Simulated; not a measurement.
# In2Se2 sheet: levels of theory

Aim: for In2Se2 sheet, compare levels of theory; the runs are relaxing the atoms and single point.

Method: DFT PBE+D3(BJ), scalar-relativistic, plane waves, PAW, and further levels as typed in the inputs.

### 1 The starting structure

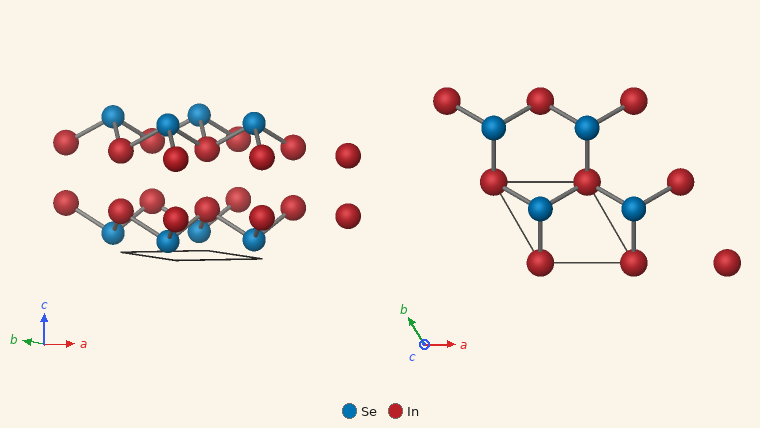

The starting structure, seen from the side (left, normal up) and from above (right) (selenium blue, indium red). 2×2×1 cells are drawn. Atoms on the faces are drawn again on the opposite ones.

As a file:

```cif
data_structure
_symmetry_space_group_name_H-M 'P-6m2'
_symmetry_Int_Tables_number 187
_cell_length_a 4.0000
_cell_length_b 4.0000
_cell_length_c 23.3800
_cell_angle_alpha 90.000
_cell_angle_beta 90.000
_cell_angle_gamma 120.000
_cell_volume 323.96
loop_
_atom_site_label
_atom_site_type_symbol
_atom_site_symmetry_multiplicity
_atom_site_Wyckoff_symbol
_atom_site_fract_x
_atom_site_fract_y
_atom_site_fract_z
_atom_site_occupancy
Se1 Se 2 g 0.00000 0.00000 0.38494 1
In1 In 2 i 0.66667 0.33333 0.44033 1
```

### 2 Relaxing the atoms: In2Se2 sheet, no spin

Input file input.yaml:

```yaml
crystal:
  lattice:
    - [4.0, 0.0, 0.0]
    - [-2.0, 3.4641016151, 0.0]
    - [0.0, 0.0, 23.38]
  atoms:
    - { symbol: Se, position: [0.3333333333, 0.6666666667, 0.3849443969] }
    - { symbol: In, position: [0.0, 0.0, 0.4403336185] }
    - { symbol: In, position: [0.0, 0.0, 0.5596663815] }
    - { symbol: Se, position: [0.3333333333, 0.6666666667, 0.6150556031] }
  periodic: [true, true, false]
scf:
  occupations: { method: gaussian, width: 0.02 }
  n_extra_bands: 6
output:
  forces: true
  stress: false
  write_density: true
  write_potential: true
  elf: true
  volumetric_format: npy
kpoints:
  mp_grid: { grid: [10, 10, 1] }
hamiltonian:
  xc: pbe
  dispersion: d3bj
relax:
  f_tol: 0.005
  max_steps: 100
```

Started as:

```sh
dft run input.yaml --threads 4 --pin off --max-ram 12288MiB --backend cpu --events-out ev --progress --plain --runs-dir out
```

Standard output (excerpt; [...] marks lines left out):

```text
Warning: crystal.periodic: the lattice vector that does not repeat stood 0.000° off the slab's normal, 23.380 Å along it as the deck builds it. The run solves the slab on a vector along the normal, 34.560 Å long, with every atom where it was (on the deck's vector they left 18.00 Å outside [...]
Warning: RAYON_NUM_THREADS=4 ignored (pool sized by the plan → 4); use --threads N
[...]
scf.n_extra_bands = 6 over 29 filled bands (N_el = 58.0): the run solves 35 bands
[...]
Pseudopotentials: kind: paw
Pseudopotential: Se, paw, valence charge 16, recommended cutoff 420 eV (normal), Se.paw
Pseudopotential: In, paw, valence charge 13, recommended cutoff 420 eV (normal), In.paw
Functional definition: PBE
[...]
Crystal: 4 atoms, lattice volume = 478.877 Å³
Basis set: ecut = 420 eV, 9463 PW (Γ), exchange–correlation on 54×54×480 points (8 copies of the dense FFT grid, shifted against one another)
Bands: 35, of which v1, the nominal top of the filled ones, is band 29 counted from 1 (28 counted from 0)
Symmetry: 12 space group operations
Space group: P-6m2 (ITA 187), of the structure as read, at distance tolerance 7.8e-5 Å
k-points: 14 of 100 (time reversal used)
[...]
SCF iter   1: F=—  HF=-22136.809250 eV  |F-HF|=—  |Δ(HF+E_count)|=         —  Δρ=1.11e-3  dr2=1.42e-2  ethr=1.77e-3  ⟨swp⟩=13.9  Hψ=2997  notcnv=0
[...]
relax step   1: F+E_penalty+E_count = -22136.80796985 eV  Δ(F+E_penalty+E_count) = +0.000e0 eV  max|allowed force component| = 1.023e-1 eV/Å  Δτ_max = 0.0000 Å  (6 SCF iters, dr2 threshold 6.25e-7 eV, accepted)
[...]
relax step   3: F+E_penalty+E_count = -22136.80953305 eV  Δ(F+E_penalty+E_count) = -1.563e-3 eV  max|allowed force component| = 3.523e-3 eV/Å  Δτ_max = 0.0157 Å  (6 SCF iters, dr2 threshold 1.00e-7 eV, accepted)
[...]
relax step   4: F+E_penalty+E_count = -22136.80953307 eV  Δ(F+E_penalty+E_count) = -2.575e-8 eV  max|allowed force component| = 3.503e-3 eV/Å  Δτ_max = 0.0000 Å  (2 SCF iters, accepted)
NSCF: frozen V_eff on 14 k-points
[...]
SCF converged after 2 iterations
Free energy (F): -22136.809533 eV
[...]
E sigma→0 (E₀):  -22136.809533 eV
Fermi energy:    -5.157199 eV
[...]
--- Forces (eV/Å), atoms counted from 1 ---
  atom   1  Se     0.00000000     0.00000000    -0.00159515
  atom   2  In     0.00000000    -0.00000000    -0.00350331
  atom   3  In     0.00000000    -0.00000000     0.00350331
  atom   4  Se     0.00000000     0.00000000     0.00159515
[...]
--- Band table (eV; the first three rows and the last of 14) ---
[...]
  ° read free of the cell's end (the report's vacuum.weakly_bound_levels)
--- Relaxed structure (4 steps of the walk, 3 accepted, 0 SCFs on fresh bases) ---
  F+E_penalty+E_count = -22136.80953307 eV   max|allowed force component| = 3.503e-3 eV/Å
  cell:  # Å, volume = 478.8774 Å³
    - [3.9999999999782023, 0.0, 0.0]
    - [-1.9999999999891012, 3.4641016151188775, 0.0]
    - [0.0, 0.0, 34.560000001912]
  atoms:
    - { symbol: Se, position: [0.33333333333333337, 0.6666666666666667, 0.2599613160433446] }
    - { symbol: In, position: [-3.0814879110195774e-33, -3.700743415524895e-17, 0.2978622008903387] }
    - { symbol: In, position: [-3.0814879110195774e-33, -3.700743415524895e-17, 0.37864242870186393] }
    - { symbol: Se, position: [0.33333333333333337, 0.6666666666666667, 0.416543313548858] }
```

Wall time 27 s (4 threads of Intel Xeon Platinum 8259CL at 2.50GHz (Skylake/Cascade Lake), shared host); peak memory 0.92 GiB.

The steps of the relaxation:

```csv
step,energy from step 1 (eV/cell),largest force component (eV/Å)
1,0.0000,0.1023
2,0.0016,0.1436
3,-0.0016,0.0035
4,-0.0016,0.0035
```

Step 1 is the start. Step 2 was tried and not accepted.

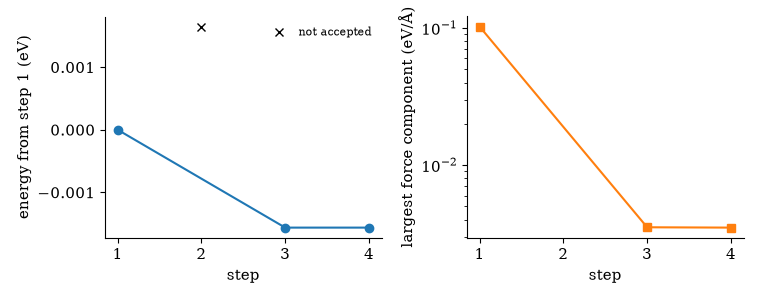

Energy and largest force along the relaxation.

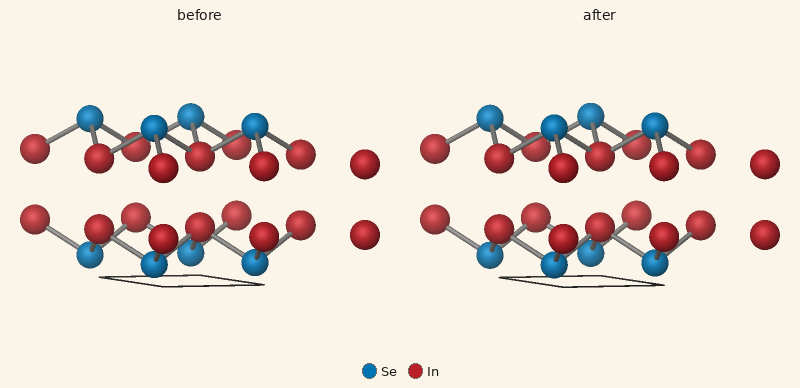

The structure before (left) and after (right) the relaxation, drawn at the same scale. The change is too small to see at this scale.

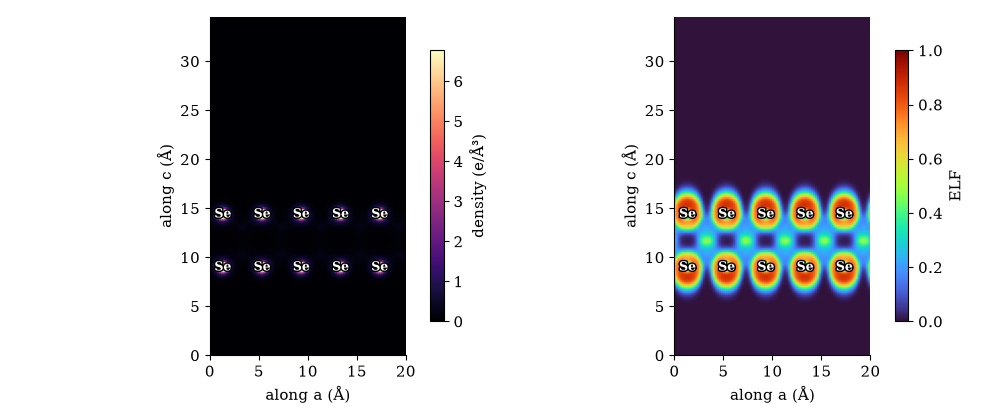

Density (left) and ELF (right) in a lattice plane of the grid's cell (edges 4.00 and 34.56 Å, at 0.667 of the third edge), which holds Se. Only atoms in the plane are labelled; the density scale stops at 6.77 e/Å³. Both are smooth fields of the valence electrons: close to the nuclei they are not physical.

Outside the cores ELF peaks at 0.87 beside Se, off the lines to its neighbours, 1.0 Å from Se; 0.57 between the atoms, 1.5 Å from In.

### 3 Single point: LDA

It takes the final geometry of step 2.

Input file input.yaml:

```yaml
crystal:
  lattice:
    - [4.0, 0.0, 0.0]
    - [-2.0, 3.4641016151, 0.0]
    - [0.0, 0.0, 34.5600000019]
  atoms:
    - { symbol: Se, position: [0.3333333333, 0.6666666667, 0.259961316] }
    - { symbol: In, position: [0.0, 0.0, 0.2978622009] }
    - { symbol: In, position: [0.0, 0.0, 0.3786424287] }
    - { symbol: Se, position: [0.3333333333, 0.6666666667, 0.4165433135] }
  periodic: [true, true, false]
scf:
  occupations: { method: gaussian, width: 0.01 }
  n_extra_bands: 6
output:
  eigenvalues: true
  eigenstates: { kpoints: [[0.0, 0.0, 0.0]], top_band: c3, e_range: [-3, 4] }
kpoints:
  mp_grid: { grid: [10, 10, 1] }
hamiltonian:
  xc: lda
```

Started as:

```sh
dft run input.yaml --threads 4 --pin off --max-ram 12288MiB --backend cpu --events-out ev --progress --plain --runs-dir out
```

Standard output (excerpt; [...] marks lines left out):

```text
Warning: RAYON_NUM_THREADS=4 ignored (pool sized by the plan → 4); use --threads N
scf.n_extra_bands = 6 over 29 filled bands (N_el = 58.0): the run solves 35 bands
[...]
[... 3 set-up lines as earlier in the session ...]
Functional definition: SPW92
[...]
Crystal: 4 atoms, lattice volume = 478.877 Å³
Basis set: ecut = 420 eV, 9463 PW (Γ)
Bands: 35, of which v1, the nominal top of the filled ones, is band 29 counted from 1 (28 counted from 0)
[... 2 set-up lines as earlier in the session ...]
k-points: 14 of 100 (time reversal used)
[...]
SCF iter   1: F=—  HF=-21682.584101 eV  |F-HF|=—  |Δ(HF+E_count)|=         —  Δρ=3.51e-3  dr2=8.29e-2  ethr=1.77e-3  ⟨swp⟩=14.3  Hψ=3060  notcnv=0
[...]
SCF iter   7: F=-21682.565650 eV  HF=-21682.565650 eV  |F-HF|=2.27e-9  |Δ(HF+E_count)|=   1.86e-7  Δρ=2.80e-6  dr2=2.84e-8  ethr=1.72e-10  ⟨swp⟩=12.6  Hψ=1876  notcnv=0
[...]
NSCF: frozen V_eff on 1 k-points
SCF converged after 7 iterations
Free energy (F): -21682.565650 eV
[...]
E sigma→0 (E₀):  -21682.565650 eV
Fermi energy:    -5.459410 eV
[...]
--- Band table (eV; the first three rows and the last of 14) ---
[...]
  ° read free of the cell's end (the report's vacuum.weakly_bound_levels)
```

Wall time 11 s (4 threads of Intel Xeon Platinum 8259CL at 2.50GHz (Skylake/Cascade Lake), shared host); peak memory 0.8 GiB.

### 4 Single point: PBE

It takes the final geometry of step 2.

input.yaml, as its differences from that of step 3:

```diff
@@ -20,2 +20,2 @@
 hamiltonian:
-  xc: lda
+  xc: pbe
```

Started as:

```sh
dft run input.yaml --threads 4 --pin off --max-ram 12288MiB --backend cpu --events-out ev --progress --plain --runs-dir out
```

Standard output (excerpt; [...] marks lines left out):

```text
Warning: RAYON_NUM_THREADS=4 ignored (pool sized by the plan → 4); use --threads N
scf.n_extra_bands = 6 over 29 filled bands (N_el = 58.0): the run solves 35 bands
[...]
[... 4 set-up lines as earlier in the session ...]
[...]
Crystal: 4 atoms, lattice volume = 478.877 Å³
Basis set: ecut = 420 eV, 9463 PW (Γ)
Bands: 35, of which v1, the nominal top of the filled ones, is band 29 counted from 1 (28 counted from 0)
[... 2 set-up lines as earlier in the session ...]
k-points: 14 of 100 (time reversal used)
[...]
SCF iter   1: F=—  HF=-22135.913708 eV  |F-HF|=—  |Δ(HF+E_count)|=         —  Δρ=1.10e-3  dr2=1.36e-2  ethr=1.77e-3  ⟨swp⟩=14.3  Hψ=3017  notcnv=0
[...]
SCF iter   7: F=-22135.912565 eV  HF=-22135.912565 eV  |F-HF|=1.72e-8  |Δ(HF+E_count)|=   4.13e-7  Δρ=1.27e-6  dr2=8.65e-9  ethr=1.72e-10  ⟨swp⟩=12.9  Hψ=1813  notcnv=0
[...]
NSCF: frozen V_eff on 1 k-points
SCF converged after 7 iterations
Free energy (F): -22135.912565 eV
[...]
E sigma→0 (E₀):  -22135.912565 eV
Fermi energy:    -5.157291 eV
[...]
--- Band table (eV; the first three rows and the last of 14) ---
[...]
  ° read free of the cell's end (the report's vacuum.weakly_bound_levels)
```

Run time: 12 s. Hardware: 4 threads of Intel Xeon Platinum 8259CL at 2.50GHz (Skylake/Cascade Lake), shared host; peak memory 0.82 GiB.

[end of part 1 of 2]
